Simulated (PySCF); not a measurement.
# NMR shielding calculation, with input and output: C4H8Se

C4H8Se, computed with GIAO LDA/pcSseg-1 NMR shielding, non-relativistic, gas phase (PySCF 2.14.0).

The geometry comes from this level: GFN2-xTB. Figures and captions count atoms from 1; the log counts them from 0 in places.

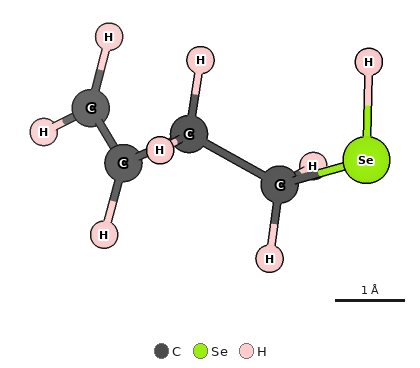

Fig. 1: The input geometry (ball-and-stick view, seen at a tilt). Bond lengths as drawn: C–C 1.32 to 1.52 Å, C–H 1.08 to 1.09 Å, C–Se 1.97 Å and H–Se 1.45 Å.

Input
```
{"job": {"kind": "nmr", "xc": "LDA", "basis": "pcSseg-1", "pop": true}, "charge": 0, "multiplicity": 1}
C     -2.101770     0.744839     0.265564
C     -1.265804    -0.257249     0.071639
C      0.145978    -0.290456     0.567010
C      1.107440    -0.324352    -0.613082
Se     2.989462    -0.548614    -0.061571
H     -1.815049     1.624783     0.818219
H     -3.109884     0.727559    -0.111592
H     -1.577113    -1.128473    -0.490491
H      0.298015    -1.184371     1.178968
H      0.348699     0.586780     1.185948
H      0.906482    -1.179843    -1.260720
H      1.042565     0.588835    -1.206519
H      3.026591     0.641047     0.760306
```

The first line tells a small driver script what to run in PySCF; the rest is the geometry in Å.

Run on 1 CPU thread, shared host.

Command:
```bash
OMP_NUM_THREADS=1 python <driver script> task.json out
```

Output
```
coarse grid: 47832 points
cycle   1  E = -2553.5179209842  dE = -7.092e-01  |g| = 1.006e+00  |ddm| = 3.296e+00
cycle   2  E = -2553.4151637185  dE =  1.028e-01  |g| = 1.001e+00  |ddm| = 1.198e+00
cycle   3  E = -2553.5770755958  dE = -1.619e-01  |g| = 3.444e-01  |ddm| = 1.136e+00
cycle   4  E = -2553.6070342273  dE = -2.996e-02  |g| = 1.209e-01  |ddm| = 4.910e-01
cycle   5  E = -2553.6105275371  dE = -3.493e-03  |g| = 4.740e-02  |ddm| = 1.356e-01
cycle   6  E = -2553.6110384685  dE = -5.109e-04  |g| = 1.797e-02  |ddm| = 4.828e-02
cycle   7  E = -2553.6111217461  dE = -8.328e-05  |g| = 2.074e-03  |ddm| = 1.482e-02
cycle   8  E = -2553.6111227743  dE = -1.028e-06  |g| = 8.293e-04  |ddm| = 3.402e-03
final grid: 100888 points
cycle   9  E = -2553.6110853034  dE =  1.324e-07  |g| = 1.254e-03  |ddm| = 3.408e-03
cycle  10  E = -2553.6110848293  dE =  4.741e-07  |g| = 1.936e-03  |ddm| = 3.736e-03
cycle  11  E = -2553.6110856749  dE = -8.455e-07  |g| = 2.002e-04  |ddm| = 2.179e-03
cycle  12  E = -2553.6110856854  dE = -1.055e-08  |g| = 5.271e-05  |ddm| = 2.007e-04
cycle  13  E = -2553.6110856862  dE = -7.390e-10  |g| = 9.744e-06  |ddm| = 5.168e-05
```

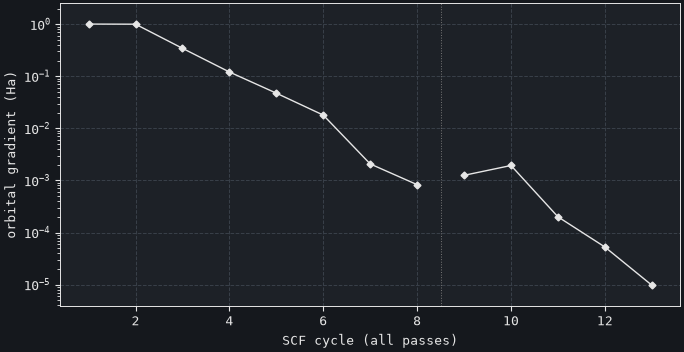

Fig. 2: Convergence of the self-consistent field: orbital gradient against the SCF cycle. The dotted line marks the change from a coarse to the final integration grid. The first 8 cycles use a coarse grid, the final grid takes over at cycle 9, and the field converges after 13 cycles in all.

```
converged SCF energy = -2553.6110856862

GIAO shielding tensors (ppm)
atom      isotropic    diamagn.    paramagn.     s11        s22        s33       span
  0 C       57.131     253.983    -196.852    -50.605     69.528    152.468    203.073
  1 C       31.330     256.604    -225.273    -87.649     34.029    147.611    235.260
  2 C      130.759     248.892    -118.133    105.234    123.133    163.910     58.675
  3 C      151.443     248.214     -96.771    129.427    152.080    172.821     43.394
  4 Se    1692.731    2996.034   -1303.303   1272.581   1550.932   2254.681    982.100
  5 H       25.813      31.247      -5.434     22.438     25.314     29.689      7.251
  6 H       25.979      28.688      -2.708     23.359     25.016     29.562      6.204
  7 H       25.100      31.110      -6.009     22.393     24.426     28.483      6.090
  8 H       28.336      30.178      -1.842     24.340     29.278     31.390      7.050
  9 H       29.176      32.439      -3.263     24.968     29.397     33.163      8.195
 10 H       29.219      29.900      -0.680     23.285     28.590     35.783     12.499
 11 H       28.309      30.301      -1.992     21.573     28.507     34.847     13.274
 12 H       29.277      29.016       0.262     20.379     26.641     40.812     20.433
```

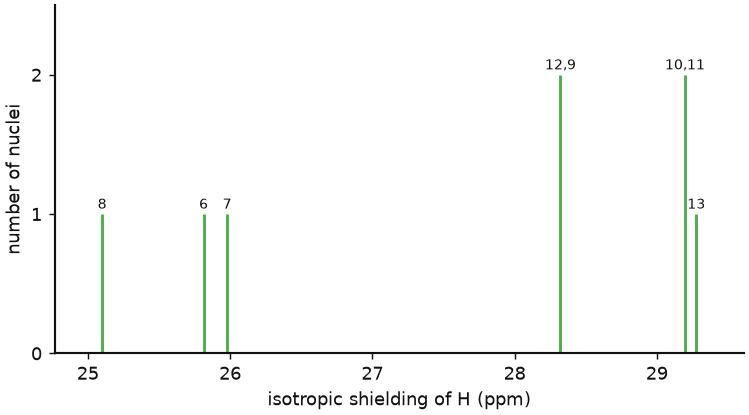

Fig. 3: Isotropic shieldings of the hydrogen nuclei in this fixed geometry, labelled by atom number; shielding grows to the right, so chemical shift grows to the left. The least shielded is H8 (25.1 ppm), the most shielded H13 (29.3 ppm).

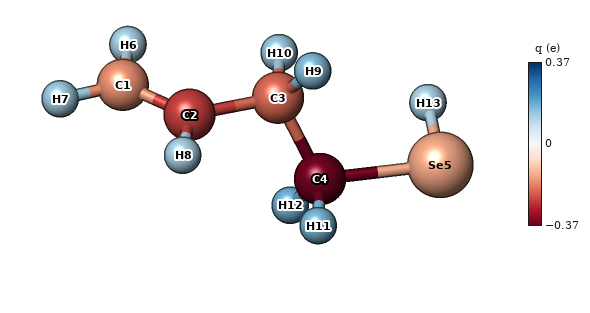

Fig. 4: Mulliken charges, as the colour of each atom (ball-and-stick view, seen at a tilt; atoms are numbered from 1 in the order of the input). By element: C −0.36 to −0.17, Se −0.14 and H +0.11 to +0.17 e.

Results in brief

| quantity | value |
| --- | --- |
| outcome | converged |
| total energy | −2553.611086 hartree |
| HOMO | −5.39 eV |
| LUMO | −1.32 eV |
| dipole moment | 1.32 D |
| isotropic shielding, C | 31.3 to 151.4 ppm |
| isotropic shielding, Se | 1692.7 ppm |
| isotropic shielding, H | 25.1 to 29.3 ppm |
| wall time | 14 s |
| peak memory | 0.69 GiB |

Remarks

Settings chosen away from the usual ones: LDA/pcSseg-1. Spin–orbit coupling is left out, which matters for the heavy atoms.

Hardware used: one thread of Arm Neoverse V2. The machine was shared with other jobs.
